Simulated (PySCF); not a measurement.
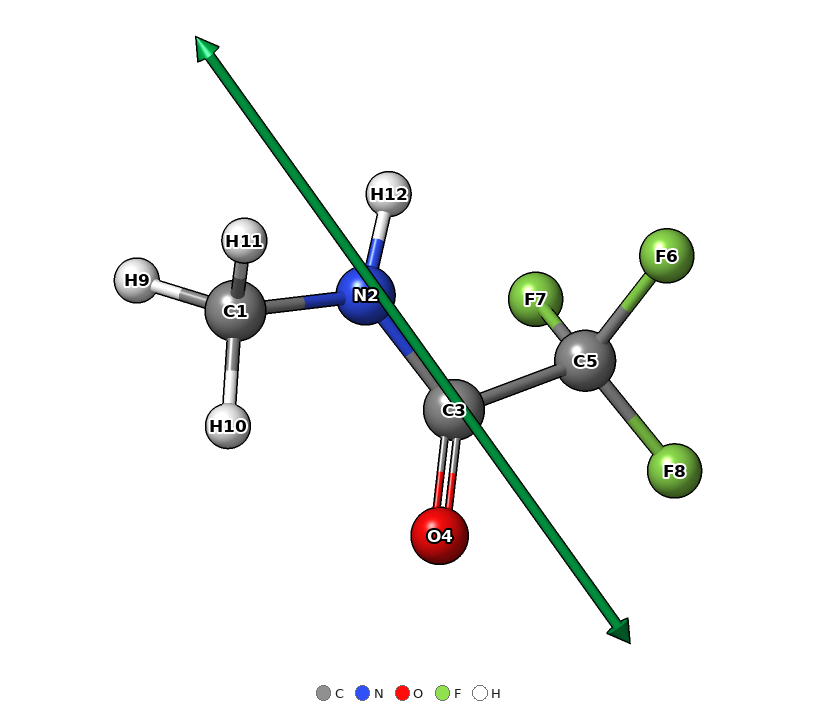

The double arrow shows the direction of the transition dipole to excited singlet state 4 (its length means nothing). The geometry was computed by an optimisation with GFN2-xTB. No frequency run is at hand to confirm it as a minimum. Method: TDDFT PBE0/def2-SVPD, vertical, gas phase, core orbitals frozen in the response (PySCF 2.14.0).

Question. How is the transition polarised?

Answer. Nearly parallel to the N2–C3 bond.

Question. Give its energy, strength and character.

Answer. 7.69 eV (161 nm), oscillator strength 0.054, mainly HOMO−1 → LUMO+1 (weight 0.91); transition dipole 1.36 D.

Run time: the TDDFT PBE0/def2-SVPD run behind this (12 atoms in its input) took 27 s of wall time on one thread of Arm Neoverse V1, with a peak memory of 0.83 GiB. The host was shared, so the time is rough.
